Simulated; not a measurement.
# λ, α²F and ρ(T) of MgTi in the Bh ordering, part 2 of 4

Question: is the lattice of MgTi in the Bh ordering stable, and if so, what are its coupling constant and resistivity?

DFT PBEsol, scalar-relativistic, plane waves, PAW.

So far. Step 2 (Relaxing cell and atoms): The largest force is now zero by symmetry and the largest stress component 0.0035 GPa.

The structure was built from a prototype and need not be the compound's stable phase.

### Step 3. Relaxing cell and atoms

The relaxation is repeated from the new cell as a check.

input.yaml reads:

```yaml
crystal:
  lattice:
    - [2.8716409276, 0.0, 0.0]
    - [-1.4358204638, 2.4869139938, 0.0]
    - [0.0, 0.0, 5.1958702127]
  atoms:
    - { symbol: Mg, position: [0.3333333333, 0.6666666667, 0.25] }
    - { symbol: Ti, position: [0.6666666667, 0.3333333333, 0.75] }
kpoints:
  mp_grid: { grid: [12, 12, 6] }
hamiltonian:
  xc: pbesol
scf:
  occupations: { method: gaussian, width: 0.1 }
output:
  forces: true
  stress: true
  eigenvalues: true
  write_density: true
  write_potential: true
  elf: true
  volumetric_format: npy
relax:
  adjacent_minimum: "off"
  f_tol: 0.005
  max_steps: 80
  cell: { stress_tol: 0.05 }
```

Command:

```sh
$ dft run input.yaml --threads 4 --pin off --max-ram 8192MiB --backend cpu --events-out ev --progress --plain --runs-dir out
```

Numbers of over 12 decimals in the logs are rounded to 6 here.

Log:

```text
[the first part of the log is left out]
  E_xc         = -125.012970
  E_vxc        = -158.217971  (∫ρ·V_xc dr)
  E_paw        = -1303.329582  (= ΣΔE_a)
  E_vpaw       = -196.313703  (= ΣTr[D̂ρ^β])
  E_aug_tail   = 0.000107  (compensation charges beyond the density's cutoff)
  E_ewald      = -1902.435444
  E_core_change = 0.198247  (= ΣΔE_core)
  E_smearing   = -0.010960  (= −TS)
  E_closure    = 0.000000  (closes the sum)
  Σ components = -4385.497604   (vs F -4385.497604, Δ=0.00e0)
[...]
--- Stress (GPa, compression-positive) ---
       -0.002762      -0.000000       0.000000
       -0.000000      -0.002762       0.000000
        0.000000       0.000000       0.003501
  P = ⅓ Tr σ = -0.0007 GPa (-0.007 kbar)
--- Band table (eV; the first three rows and the last of 76) ---
[...]
--- Relaxed structure (1 steps of the walk, 1 accepted, 1 SCFs on fresh bases) ---
[...]
cell:  # Å, volume = 37.1064 Å³
    - [2.871641, 0.0, 0.0]
    - [-1.435820, 2.486914, 0.0]
    - [0.0, 0.0, 5.1958702127]
  atoms:
    - { symbol: Mg, position: [0.333333, 0.666667, 0.25] }
    - { symbol: Ti, position: [0.666667, 0.333333, 0.75] }
```

The job ended after 1.9 s (4 threads of Intel Xeon Platinum 8488C (Sapphire Rapids), shared host; peak memory 0.43 GiB; 6.5 s of CPU time).

Little changed from the start: no atom moved by 0.005 Å and no cell edge by 0.1 %.

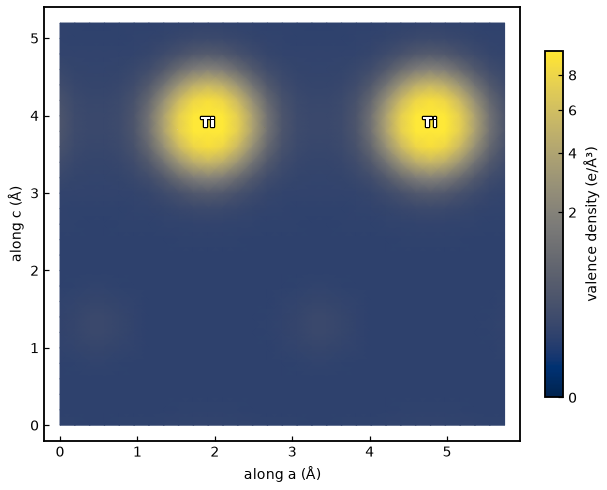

Valence density in the ac plane at fractional y = 0.333, with atoms of Ti within 0.2 Å of it. It is the smooth field of the valence electrons, not physical close to the nuclei. The colour scale is stretched toward low values.

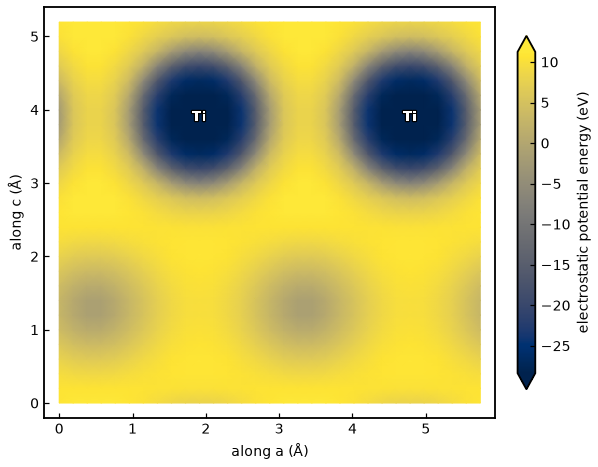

Electrostatic potential energy in the ac plane at fractional y = 0.333, with atoms of Ti within 0.2 Å of it. With pseudopotentials it is smooth inside the atoms' cores, unlike the true potential.

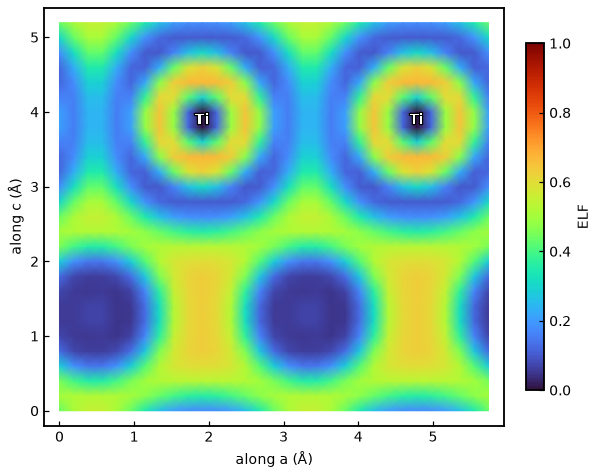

ELF in the ac plane at fractional y = 0.333, with atoms of Ti within 0.2 Å of it. It is the smooth field of the valence electrons, not physical close to the nuclei.

The largest force is now zero by symmetry and the largest stress component 0.0035 GPa.

### Step 4. Tight relaxation

No force is left; the cell is relaxed once more with another smearing and tight thresholds.

input.yaml, the sections that differ from step 3:

```yaml
scf:
  occupations: { method: methfessel_paxton, width: 0.2 }
output:
  forces: true
  stress: true
  eigenvalues: true
relax:
  adjacent_minimum: "off"
  f_tol: 0.001
  max_steps: 60
  cell: { stress_tol: 0.01 }
# crystal, kpoints, hamiltonian: as in step 3
```

Log:

```text
[the first part of the log is left out]
  E_xc         = -125.027722
  E_vxc        = -158.237789  (∫ρ·V_xc dr)
  E_paw        = -1303.334794  (= ΣΔE_a)
  E_vpaw       = -196.322492  (= ΣTr[D̂ρ^β])
  E_aug_tail   = 0.000109  (compensation charges beyond the density's cutoff)
  E_ewald      = -1902.938894
  E_core_change = 0.198247  (= ΣΔE_core)
  E_smearing   = 0.001513  (= −TS)
  E_closure    = 0.000000  (closes the sum)
  Σ components = -4385.492075   (vs F -4385.492075, Δ=0.00e0)
[...]
--- Stress (GPa, compression-positive) ---
        0.002897      -0.000000       0.000000
       -0.000000       0.002897       0.000000
        0.000000       0.000000       0.006810
  P = ⅓ Tr σ = 0.0042 GPa (0.042 kbar)
--- Band table (eV; the first three rows and the last of 76) ---
[...]
--- Relaxed structure (3 steps of the walk, 3 accepted, 1 SCFs on fresh bases) ---
[...]
cell:  # Å, volume = 37.0716 Å³
    - [2.869620, 0, 0.0]
    - [-1.434810, 2.485163, 0.0]
    - [0.0, 0.0, 5.198303]
  atoms:
    - { symbol: Mg, position: [0.333333, 0.666667, 0.25] }
    - { symbol: Ti, position: [0.666667, 0.333333, 0.750000] }
```

Run time: 3.1 s. Hardware: 4 threads; peak memory 0.44 GiB.

Little changed from the start: no atom moved by 0.005 Å and no cell edge by 0.1 %.

This step gave:

```
pressure        : 0.004201 GPa
volume per atom : 18.54 Å³
```

The largest force is now zero by symmetry and the largest stress component 0.0068 GPa, small enough for phonons.

### Step 5. Lattice stability: q 2×2×1, k 6×6×3

Before any scattering is computed, the phonons show whether the structure is a minimum.

input.yaml reads:

```yaml
crystal:
  lattice:
    - [2.8696195213, 0.0, 0.0]
    - [-1.4348097607, 2.4851634047, 0.0]
    - [0.0, 0.0, 5.1983026886]
  atoms:
    - { symbol: Mg, position: [0.3333333333, 0.6666666667, 0.25] }
    - { symbol: Ti, position: [0.6666666667, 0.3333333333, 0.75] }
kpoints:
  mp_grid: { grid: [6, 6, 3] }
hamiltonian:
  xc: pbesol
scf:
  occupations: { method: methfessel_paxton, width: 0.2 }
output:
  eigenvalues: true
phonons:
  method: dfpt
  qmesh: [2, 2, 1]
  temperatures: { t_max: 1000, t_step: 50 }
  qpath:
    path:
      - [[0.0, 0.0, 0.0], [0.5, 0.0, 0.0], [0.33333333, 0.33333333, 0.0], [0.0, 0.0, 0.0], [0.0, 0.0, 0.5], [0.5, 0.0, 0.5], [0.33333333, 0.33333333, 0.5], [0.0, 0.0, 0.5]]
      - [[0.5, 0.0, 0.5], [0.5, 0.0, 0.0]]
      - [[0.33333333, 0.33333333, 0.5], [0.33333333, 0.33333333, 0.0]]
    npoints: 10
```

Log:

```text
[...]
Crystal: 2 atoms, lattice volume = 37.072 Å³
Basis set: ecut = 420 eV, 725 PW (Γ), exchange–correlation on 40×40×72 points (8 copies of the dense FFT grid, shifted against one another)
Bands: 15, of which v1, the nominal top of the filled ones, is band 11 counted from 1 (10 counted from 0)
Symmetry: 12 space group operations
k-points: 14 of 108 (time reversal used)
[...]
SCF iter   1: F=—  HF=-4385.487617 eV  |F-HF|=—  |Δ(HF+E_count)|=         —  Δρ=3.68e-3  dr2=6.28e-3  ethr=1.77e-3  ⟨swp⟩=4.9  Hψ=918  notcnv=0
[...]
SCF iter   8: F=-4385.484749 eV  HF=-4385.484749 eV  |F-HF|=3.64e-12  |Δ(HF+E_count)|=  8.19e-12  S|Δr|=    0.00e0  Δρ=1.85e-7  dr2=7.38e-12  ethr=1.00e-12  ⟨swp⟩=4.9  Hψ=1067  notcnv=0
SCF 1 converged in 8 iterations: F = -4385.484749 eV  dr2 = 7.38e-12
[...]
phonons: the bands overlap, so this run is a metal and interpolates without the dipole-dipole term. If the crystal is really an insulator or semiconductor, its LO-TO splitting is missing
NSCF: frozen V_eff on 14 k-points
[...]
DFPT response loops at q = (0, 0, 0) (fractional): preconditioner auto → Kerker (q_TF=auto, 2.501 Å⁻¹) (partly filled bands, converged f_vac=0.000); β = 1.00, the filter's whole step (`scf.mixing.beta` (0.50) is not read by the response loops under this deck's `scf.mixing.preconditioner`; to damp them name `kerker` or `kerker_dos`, under which they read `scf.mixing.beta`, and type it under 1.00, their step now; both keys bind the ground state too); Broyden in place of MSR1
[...]
SCF converged after 8 iterations
Stability not checked: this state was not tested for a lower state beside it, because cold or Methfessel-Paxton smearing, or corrected tetrahedra, fill the levels in a way that the test cannot read (fill_not_monotonic; see scf.lower_state_search)
Free energy (F): -4385.484749 eV
[...]
Internal energy: -4385.485381 eV  (E = F + TS)
E sigma→0 (E₀):  -4385.484907 eV
Entropy (-TS):   0.000631 eV (0.316 meV/atom)
Fermi energy:    9.602951 eV
[...]
--- Band table (eV; the first three rows and the last of 14) ---
  k-point 0: bands = [... 7 lower, -22.8028, 2.7979, 7.2844, 8.3025, 10.8004, 10.8004, 12.3284, 12.3284]
  k-point 1: bands = [... 7 lower, -22.8028, 3.4170, 5.4920, 8.9513, 10.8010, 10.8010, 12.3164, 12.3164]
  k-point 2: bands = [... 7 lower, -22.8365, 3.5059, 7.9812, 8.3957, 10.3052, 11.3447, 12.1730, 12.4477]
  k-point 13: bands = [... 7 lower, -23.1269, 8.9959, 9.2267, 9.4843, 9.6038, 10.0183, 11.9825, 12.8615]
--- Phonons (Γ-DFPT): 4 representative perturbations + reference (Σ response iterations 12) ---
  ASR residual: 3.964e-5 → 0.000e0 eV/Å²; symmetrization residual: 6.182e-6 eV/Å²
  ASR residual per site (eV/Å²): 3.34e-5 3.96e-5
  Γ frequencies (cm⁻¹): 0.00 0.00 0.00 120.84 120.84 264.89
--- Phonons (arbitrary-q DFPT): 2 irreducible q on the 2×2×1 mesh ---
  q = [0.0000, 0.0000, 0.0000] (star 1, of the zone-centre solve; hermiticity 2.97e-6, symmetrization 1.81e-11): -0.00 0.00 0.00 120.84 120.84 264.89
  q = [0.0000, -0.5000, 0.0000] (star 3, 6 solved perturbations on 26 of 108 k-point pairs; hermiticity 2.28e-5, symmetrization 1.19e-5): -244.20 84.13 98.46 206.09 223.58 367.13
  sum rule: each row above includes the acoustic sum rule's correction from the zone centre's row sums; it moved no ω² by more than (0.61 cm⁻¹)²
  mesh force constants: q→R imaginary residual 8.99e-18; ASR residual 3.964e-5 → 0.000e0 eV/Å²; symmetrization residual 5.329e-15 eV/Å²
  interpolated dispersion: 93 rows × 6 modes
  density of states and harmonic sums: on the 26×26×12 q-mesh, interpolated from the force constants of a 2×2×1 supercell (no non-analytic term)
  largest difference from the sums on the solved wave vectors: F 5.40e-2 eV, S 7.71e-5 and C_V 2.36e-5 eV/K
  zero-point energy: 0.054726 eV/cell   skipped modes (ω ≤ 0): 591, of them read as no rigid motion or as one in doubt: 588 (1.231e0 modes/cell left out, lowest -244.20 cm⁻¹)   left out of the sums: 2.05e-1 of the cell's modes: C_V's classical limit lies that fraction below 3 k_B per atom; for a crystal, a wire or a layer, F and S can be off by more, and a phonons.interpolated_qmesh denser along its periods is the remedy for the sampling
```

The job ended after 3.3 s (4 threads; peak memory 0.47 GiB).

Reading the cycles: dr2 is the Hartree energy of the density residual (eV), the measure of convergence; HF is the Harris–Foulkes estimate of the energy, which meets the free energy F at convergence.

This step gave:

* share of imaginary modes in the plain interpolation between solved wavevectors: 0.2042
* highest frequency, solved or plainly interpolated: 367.1 cm⁻¹

Solved on the 2×2×1 mesh alone; all other wavevectors are interpolated, and an axis with one point has no dispersion of its own. The phonon branches at the labelled points (cm⁻¹):

```csv
point,branch 1,branch 2,branch 3,branch 4,branch 5,branch 6
Γ,0,0,0,121,121,265
M,-244,84,98,206,224,367
K,-168,-166,135,178,317,317
Γ,0,0,0,121,121,265
A,70,70,98,98,154,216
L,-244,107,137,183,214,367
H,-166,-166,135,178,317,317
A,70,70,98,98,154,216
jump to L,-244,107,137,183,214,367
M,-244,84,98,206,224,367
jump to H,-166,-166,135,178,317,317
K,-168,-166,135,178,317,317
```

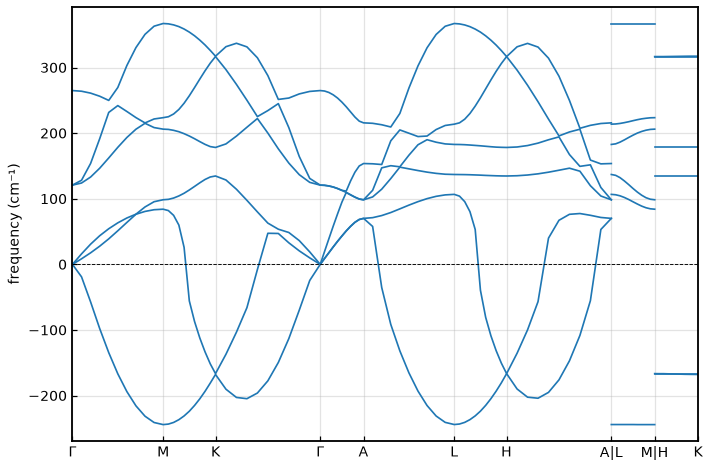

Phonon branches along the path.

Lowest modes at the softest wavevector of the mesh. Modes at q = (0.500, 0.500, 0.000), with each element's share of the kinetic energy (negative means imaginary):

```
mode  frequency (cm⁻¹)  Mg %  Ti %
   1            -244.2     0   100
   2              84.1    10    90
   3              98.5    28    72
   4             206.1    72    28
   5             223.6    90    10
   6             367.1   100     0
```

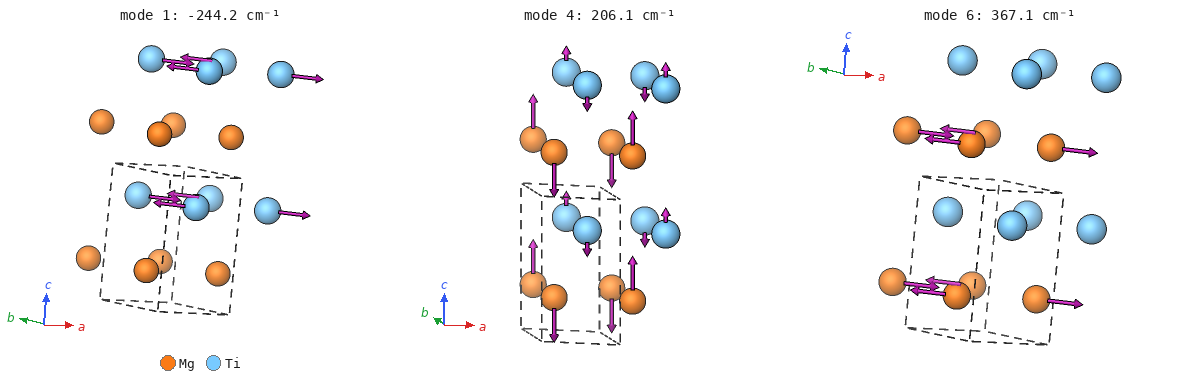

Displacement patterns of modes 1, 4 and 6 at q = (0.500, 0.500, 0.000); arrows are exaggerated. 2×2×2 cells are drawn.

Among the solved wavevectors the lowest mode, translations apart, is -244 cm⁻¹, imaginary.

### Step 6. Lattice stability: q 3×3×1, k 9×9×4

An imaginary mode on so few k-points may come from the sampling, so the phonons are repeated with another q and k mesh.

Changes to input.yaml since step 5:

```diff
@@ -9,3 +9,3 @@
 kpoints:
-  mp_grid: { grid: [6, 6, 3] }
+  mp_grid: { grid: [9, 9, 4] }
 hamiltonian:
@@ -18,3 +18,3 @@
   method: dfpt
-  qmesh: [2, 2, 1]
+  qmesh: [3, 3, 1]
   temperatures: { t_max: 1000, t_step: 50 }
```

Log:

```text
[...]
Crystal: 2 atoms, lattice volume = 37.072 Å³
Basis set: ecut = 420 eV, 725 PW (Γ), exchange–correlation on 40×40×72 points (8 copies of the dense FFT grid, shifted against one another)
Bands: 15, of which v1, the nominal top of the filled ones, is band 11 counted from 1 (10 counted from 0)
Symmetry: 12 space group operations
k-points: 36 of 324 (time reversal used)
[...]
SCF iter   1: F=—  HF=-4385.492733 eV  |F-HF|=—  |Δ(HF+E_count)|=         —  Δρ=3.90e-3  dr2=1.24e-2  ethr=1.77e-3  ⟨swp⟩=5.0  Hψ=2373  notcnv=0
[...]
SCF iter   9: F=-4385.489195 eV  HF=-4385.489195 eV  |F-HF|=1.82e-12  |Δ(HF+E_count)|=  7.28e-12  S|Δr|=    0.00e0  Δρ=3.00e-8  dr2=4.73e-13  ethr=1.00e-12  ⟨swp⟩=5.1  Hψ=2146  notcnv=0
[...]
SCF 1 converged in 9 iterations: F = -4385.489195 eV  dr2 = 4.73e-13
[...]
SCF converged after 9 iterations
[...]
Free energy (F): -4385.489195 eV
[...]
Internal energy: -4385.493010 eV  (E = F + TS)
E sigma→0 (E₀):  -4385.490149 eV
Entropy (-TS):   0.003815 eV (1.908 meV/atom)
Fermi energy:    9.683027 eV
[...]
--- Band table (eV; the first three rows and the last of 36) ---
  k-point 0: bands = [... 7 lower, -22.7728, 2.7958, 7.2983, 8.2978, 10.8273, 10.8273, 12.3482, 12.3482]
  k-point 1: bands = [... 7 lower, -22.7728, 3.1547, 6.0315, 8.8481, 10.8277, 10.8277, 12.3402, 12.3402]
  k-point 2: bands = [... 7 lower, -22.7728, 3.8585, 4.8190, 9.0428, 10.8281, 10.8281, 12.3321, 12.3321]
  k-point 35: bands = [... 7 lower, -23.1081, 8.9776, 9.2639, 9.4379, 9.5913, 10.8674, 10.8975, 13.1776]
[...]
ASR residual: 2.889e-5 → 0.000e0 eV/Å²; symmetrization residual: 5.788e-6 eV/Å²
  ASR residual per site (eV/Å²): 2.89e-5 6.83e-6
  Γ frequencies (cm⁻¹): 0.00 0.00 0.00 120.54 120.54 263.38
--- Phonons (arbitrary-q DFPT): 3 irreducible q on the 3×3×1 mesh ---
[...]
q = [0.3333, 0.3333, 0.0000] (star 2, 4 solved perturbations in 384 linear systems a pass and spin channel, the states on 135 of 324 k-point pairs; hermiticity 4.45e-5, symmetrization 1.52e-5): 89.54 123.93 185.43 226.30 289.41 316.85
[...]
interpolated dispersion: 93 rows × 6 modes
[...]
zero-point energy: 0.068014 eV/cell   skipped modes (ω ≤ 0): 3   left out of the sums: 5.72e-5 of the cell's modes: C_V's classical limit lies that fraction below 3 k_B per atom; for a crystal, a wire or a layer, F and S can be off by more, and a phonons.interpolated_qmesh denser along its periods is the remedy for the sampling
```

Elapsed: 13 s, on 4 threads; peak memory 0.61 GiB.

This step gave:

```
zero point energy                                                              : 0.06801 eV/cell
share of imaginary modes in the plain interpolation between solved wavevectors : 0
highest frequency, solved or plainly interpolated                              : 357 cm⁻¹
Debye temperature (second moment)                                              : 367 K
```

Solved on the 3×3×1 mesh alone; all other wavevectors are interpolated, and an axis with one point has no dispersion of its own. Phonon branches along the path, in cm⁻¹:

```csv
point,branch 1,branch 2,branch 3,branch 4,branch 5,branch 6
Γ,0,0,0,120,120,263
M,78,143,156,223,228,357
K,90,124,185,226,289,317
Γ,0,0,0,120,120,263
A,70,70,98,98,153,214
L,107,157,185,195,211,357
H,90,124,185,226,289,317
A,70,70,98,98,153,214
jump to L,107,157,185,195,211,357
M,78,143,156,223,228,357
jump to H,90,124,185,226,289,317
K,90,124,185,226,289,317
```

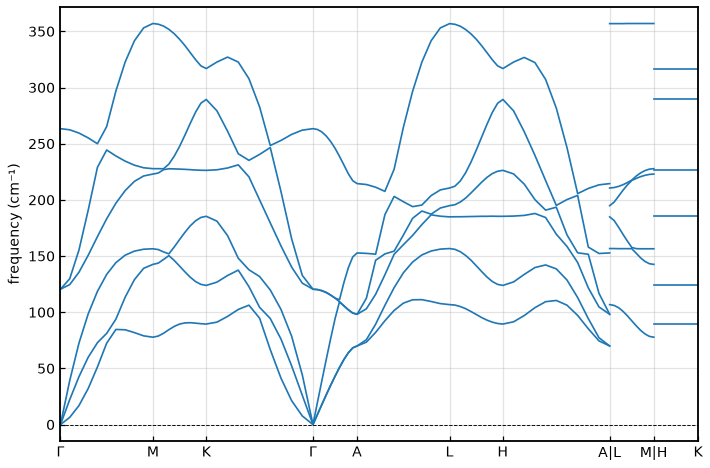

Phonon branches along the path.

Lowest modes at the softest wavevector of the mesh. The modes at q = (0.000, -0.333, 0.000) (shares of kinetic energy by element, %):

| mode | frequency (cm⁻¹) | Mg % | Ti % |
| --- | --- | --- | --- |
| 1 | 84.9 | 15 | 85 |
| 2 | 107.2 | 43 | 57 |
| 3 | 149.0 | 0 | 100 |
| 4 | 204.9 | 85 | 15 |
| 5 | 235.9 | 57 | 43 |
| 6 | 314.9 | 100 | 0 |

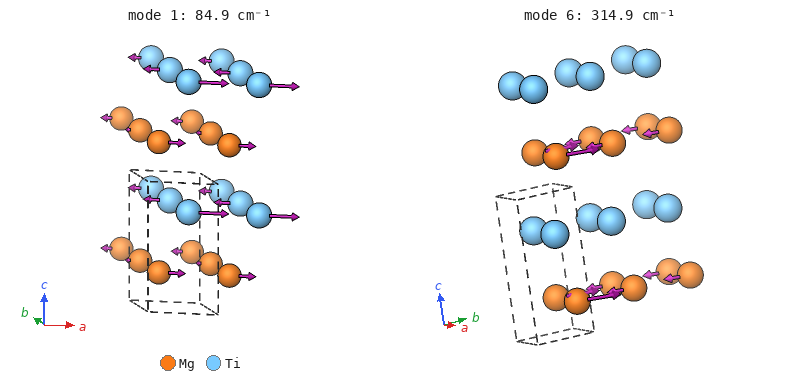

Displacement patterns of modes 1 and 6 at q = (0.000, -0.333, 0.000); arrows are exaggerated. 2×3×2 cells are drawn.

Among the solved wavevectors the lowest mode, translations apart, is 84.9 cm⁻¹, so these are real on this k mesh. This mesh lacks the wavevector at which the coarser one was unstable.

(Continued in part 3 of 4.)

[Logs are printed without paths, hosts, clocks, repeated set-up lines and the standing remarks that a program may print on its own settings, such as how far it seeks lower states.]

[Hosts, paths, dates, database ids (printed as entryN), source tags and the programs' standing remarks are cut or masked in the printed files.]
